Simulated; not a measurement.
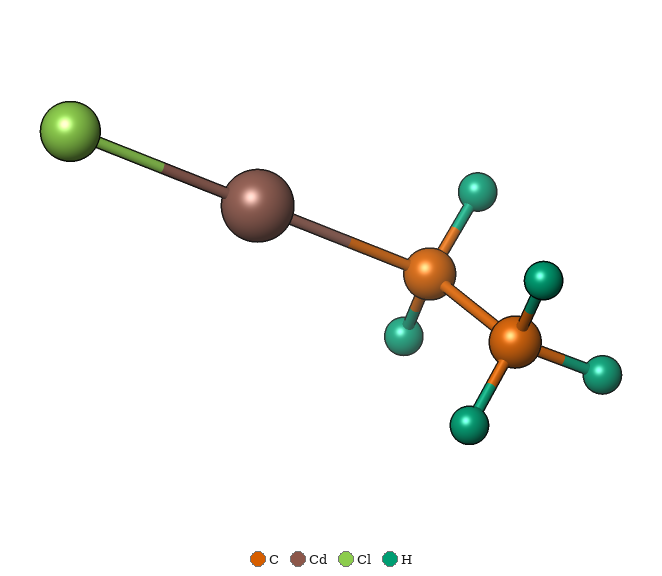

The structure as it stands in the input.

Input file:

```yaml
crystal:
  periodic: [false, false, false]
  atoms:
    - {symbol: C, position_ang: [-0.677986, 0.960896, 0.314563]}
    - {symbol: C, position_ang: [0.335920, -0.142436, 0.583068]}
    - {symbol: Cd, position_ang: [0.761317, -1.377831, -1.075945]}
    - {symbol: Cl, position_ang: [1.224928, -2.723487, -2.879832]}
    - {symbol: H, position_ang: [-1.646972, 0.563754, 0.003813]}
    - {symbol: H, position_ang: [-0.850473, 1.559783, 1.215657]}
    - {symbol: H, position_ang: [-0.343392, 1.647102, -0.466710]}
    - {symbol: H, position_ang: [1.292443, 0.272996, 0.908928]}
    - {symbol: H, position_ang: [-0.007386, -0.806978, 1.379458]}
basis:
  gaussian: {orbitals: def2-SVP}
hamiltonian: {xc: {name: revPBE}, dispersion: d3bj}
md: {timestep: 2 fs, n_steps: 30, ensemble: nvt_nose_hoover, temperature: 300, initial_velocities: maxwell_boltzmann, seed: 259}
```

It was started with:

```sh
dft run in.yaml --threads 4 --pin off --events-out ev --progress --plain --max-ram 10444MiB
```

Output (its end):

```
mean field -19236.30264178 eV, -706.9210832510 hartree, gradient 2.7e-5 eV, S^2 0.000000; 1 other end points of the search recorded, 0 dependent functions left out
the calculation of the forces begins
reference -19236.30269483 eV, -706.9210852009 hartree; 27, 27 occupied and 75, 75 virtual orbitals, 1109 factors
md step    30: t =    60.00 fs  T =   199.1 K  F+E_penalty+E_count = -19236.73593053 eV  E_kin = 0.180154 eV  conserved = -19236.57973442 eV  (29 SCF iters, 3 dispersion substeps)
Total energy: -19236.73598359 eV, -706.9370082689 hartree
Atom 0 at    -0.627901     1.032214     0.491282 Å, force    -0.977762     0.838203    -0.573910 eV/Å
Atom 1 at     0.414226    -0.046220     0.642012 Å, force     0.495334    -1.204941     0.500050 eV/Å
Atom 2 at     0.702569    -1.376856    -1.099850 Å, force     0.307452     0.122398     0.113197 eV/Å
Atom 3 at     1.360211    -2.793204    -2.904047 Å, force    -0.233985     0.302377     0.381987 eV/Å
Atom 4 at    -1.697558     0.646527     0.466369 Å, force     0.824102     0.055751     0.136518 eV/Å
Atom 5 at    -0.563998     1.760684     1.340650 Å, force    -0.090925    -0.099489    -0.231275 eV/Å
Atom 6 at    -0.533190     1.610663    -0.465743 Å, force     0.113027     0.010252     0.409912 eV/Å
Atom 7 at     1.447579     0.316534     0.964211 Å, force    -0.871825    -0.198209    -0.452305 eV/Å
Atom 8 at     0.055535    -0.750851     1.445129 Å, force     0.434582     0.173657    -0.284175 eV/Å
Dipole moment:    -0.232220     0.425853     0.540754 e Å
```

Self-consistency was reached.

Run time: the calculation behind this (9 atoms in its input) needed 35 s of wall time on 4 threads of Arm Neoverse V1. The host was shared, and the program was a development build.
